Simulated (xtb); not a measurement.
**GFN0-xTB run of C3H9BSi (SMILES B/C([SiH3])=C\C)**

What is the electronic atomisation energy of C3H9BSi at GFN0-xTB? 

Program for the calculation: xtb 6.7.1.

14 further runs of the same task are left out: 14 set aside as unsound or not needed.

### Step 1. The molecule

C3H9BSi: 14 atoms, total charge 0, spin state singlet. SMILES: `B/C([SiH3])=C\C`. Geometry: relaxed at GFN2-xTB.

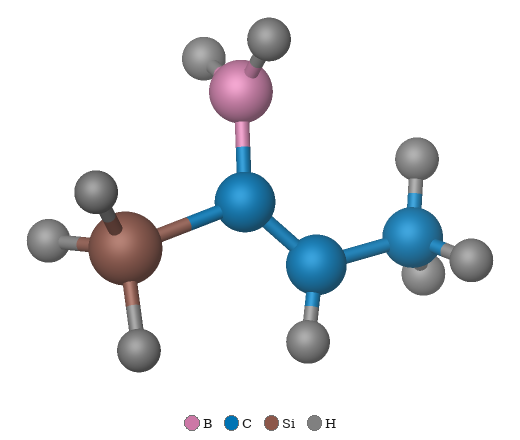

The structure, seen from a chosen angle (boron pink, carbon blue, silicon brown, hydrogen grey).

### Step 2. Energy and forces at GFN0-xTB

xcontrol reads:

```
$chrg 0
$spin 0
$end
```

input.xyz reads:

```xyz
14

B     -0.49911000     1.60729000    -0.10047000
C     -0.00558000     0.20209000     0.25527000
Si     0.35462000     0.07858000     2.11633000
C      0.18827000    -0.86535000    -0.51505000
C     -0.09381000    -0.90104000    -1.98339000
H      0.25801000     2.42517000    -0.46453000
H     -1.62082000     1.89901000     0.07231000
H      1.21344000     1.18174000     2.55698000
H      1.03017000    -1.19815000     2.35914000
H     -0.89596000     0.12861000     2.87920000
H      0.56178000    -1.79839000    -0.10607000
H     -0.86437000    -1.64174000    -2.20307000
H      0.80286000    -1.18999000    -2.53343000
H     -0.42952000     0.07218000    -2.33322000
```

The run is started by

```bash
$ xtb input.xyz --gfn0 --grad -I xcontrol > input.out
```

Standard output:

```text
* xtb version 6.7.1
[...]
          :  # basis functions                  44          :
[...]
          :  # electrons                        28          :
[...]
 Zeroth order Hamiltonian       ...        0 min,  0.000 sec ( 14.416%)
[...]
         ::                     SUMMARY                     ::
         :::::::::::::::::::::::::::::::::::::::::::::::::::::
         :: total energy             -14.495440897719 Eh    ::
         :: gradient norm              0.019271583029 Eh/a0 ::
         :: HOMO-LUMO gap              4.038124863685 eV    ::
         ::.................................................::
         :: H0 energy                -14.661884158224 Eh    ::
         :: repulsion energy           0.230352844555 Eh    ::
         :: electrostat energy        -0.047294458493 Eh    ::
         :: -> Gsolv                   0.000000000000 Eh    ::
         ::    -> Gsasa                0.000000000000 Eh    ::
         ::    -> Gshift               0.000000000000 Eh    ::
         :: dispersion energy         -0.003829920328 Eh    ::
         :: short-range corr.         -0.012785205228 Eh    ::
         :: add. restraining           0.000000000000 Eh    ::
         :: total charge              -0.000000000000 e     ::
         :::::::::::::::::::::::::::::::::::::::::::::::::::::
[...]
        14        2.0000           -0.4230338             -11.5113 (HOMO)
        15                         -0.2746355              -7.4732 (LUMO)
[...]
          | TOTAL ENERGY              -14.495440897719 Eh   |
          | GRADIENT NORM               0.019271583029 Eh/α |
          | HOMO-LUMO GAP               4.038124863685 eV   |
           -------------------------------------------------
[...]
```

Standard error:

```text
normal termination of xtb
```

Wall time 0.029 s (1 thread of AMD EPYC 9R45 (Zen 5), shared host).

### Step 3. The B atom: the energy at GFN0-xTB

coord reads:

```
$coord
      0.000000000000      0.000000000000      0.000000000000  b
$end
```

Run the same way, it converges to -1.11287 Eh (log not shown).

### Step 4. The C atom: the energy at GFN0-xTB

struc.xyz reads:

```xyz
1

C      0.000000     0.000000     0.000000
```

Run the same way, it converges to -1.87986 Eh (log not shown).

### Step 5. The H atom: the energy at GFN0-xTB

.CHRG reads:

```
0
```

.UHF reads:

```
1
```

struc.xyz reads:

```xyz
1

H      0.000000     0.000000     0.000000
```

Run the same way, it converges to -0.43814 Eh (log not shown).

### Step 6. The Si atom: a single-point energy at GFN0-xTB

xtb.inp reads:

```
$chrg 0
$spin 2
$end
```

geom.xyz reads:

```xyz
1

Si     0.00000     0.00000     0.00000
```

Run the same way, it converges to -1.64860 Eh (log not shown).

### Step 7. What came out

At GFN0-xTB:

| quantity | value |
| --- | --- |
| molecule: total energy | -14.49544 Eh |
| molecule: dipole moment | 1.39 D |
| molecule: HOMO energy | -11.51 eV |
| molecule: LUMO energy | -7.47 eV |
| molecule: HOMO–LUMO gap | 4.04 eV |
| molecule: dispersion energy | -10.06 kJ/mol |
| molecule: largest force on an atom | 0.627 eV/Å |
| molecule: mean polarisability (D4 model) | 83.0 bohr³ |
| B atom: total energy | -1.11287 Eh |
| B atom: dipole moment | 0.00 D |
| B atom: HOMO energy (partly filled) | -7.18 eV |
| B atom: LUMO energy | -7.18 eV |
| B atom: mean polarisability (D4 model) | 22.1 bohr³ |
| C atom: total energy | -1.87986 Eh |
| C atom: dipole moment | 0.00 D |
| C atom: HOMO energy (partly filled) | -9.80 eV |
| C atom: LUMO energy | -9.80 eV |
| C atom: mean polarisability (D4 model) | 12.3 bohr³ |
| H atom: total energy | -0.43814 Eh |
| H atom: dipole moment | 0.00 D |
| H atom: HOMO energy (partly filled) | -11.92 eV |
| H atom: mean polarisability (D4 model) | 5.0 bohr³ |
| Si atom: total energy | -1.64860 Eh |
| Si atom: dipole moment | 0.00 D |
| Si atom: HOMO energy (partly filled) | -8.28 eV |
| Si atom: LUMO energy | -8.28 eV |
| electronic atomisation energy | 58.536 eV |

What this shows: The method runs without spin polarisation, so open shells lack the exchange term that lowers high spin: such energies come out too high. The largest force (molecule) is 0.63 eV/Å: the shape isn't a stationary point for this species at this level. Taking the molecule apart into free atoms costs 58.54 eV (1350 kcal/mol), before zero-point energy and without spin-orbit coupling. Tight-binding and semi-empirical models aren't fitted to free atoms, so this value can be far from the true one.
